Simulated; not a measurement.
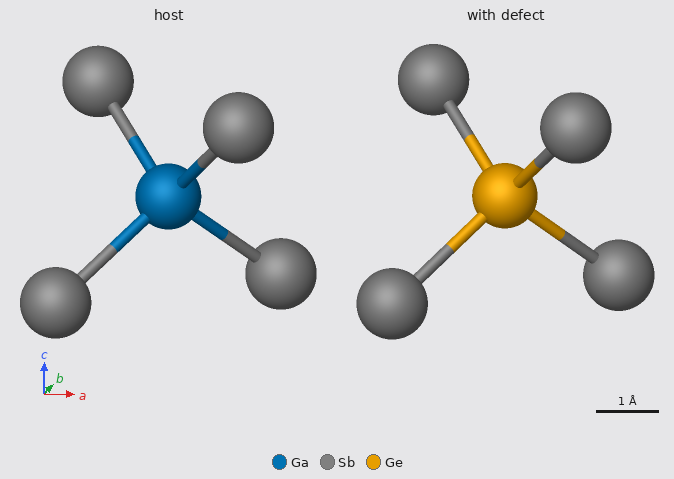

Left: perfect GaSb. Right: the same region with one point defect, after relaxing the atoms in a supercell of 64 sites. The picture is a ball-and-stick view of the atoms within 3.8 Å of one point, seen slightly off an axis.

Level of theory: DFT, PBEsol, PAW, plane waves. Settings: plane-wave cutoff 420 eV; k-point mesh 1 × 1 × 1; mesh shifted by (0.25, 0.25, 0.25); no spin polarisation. Fermi-Dirac smearing of 0.01 eV. A uniform background neutralises the charged cell. The axes drawn are those of the host's conventional cell.

**What kind of defect was made?**

A gallium atom is replaced by germanium.

The charge state of the cell is +1.

**How does the lattice respond?**

In the host the Ga atom has 4 Sb at 2.65 Å; the Ge atom ends with 4 Sb at 2.67 Å. Of the host's atoms, a gallium atom moves furthest from its site, by 0.04 Å.

Limits of the set-up: the cell is charged, on a uniform background, and energies carry no finite-size correction.

The PBEsol relaxation behind this (64 atoms in its input) took 8.6 s on one NVIDIA GB300 GPU, with 8 threads of Arm Neoverse V2. The command was `dft run in.yaml --threads 8 --pin off --max-ram 118750MiB --runs-dir r --events-out ev --progress --plain --backend cuda --devices 0,`. The machine was shared, and the program was a development build.
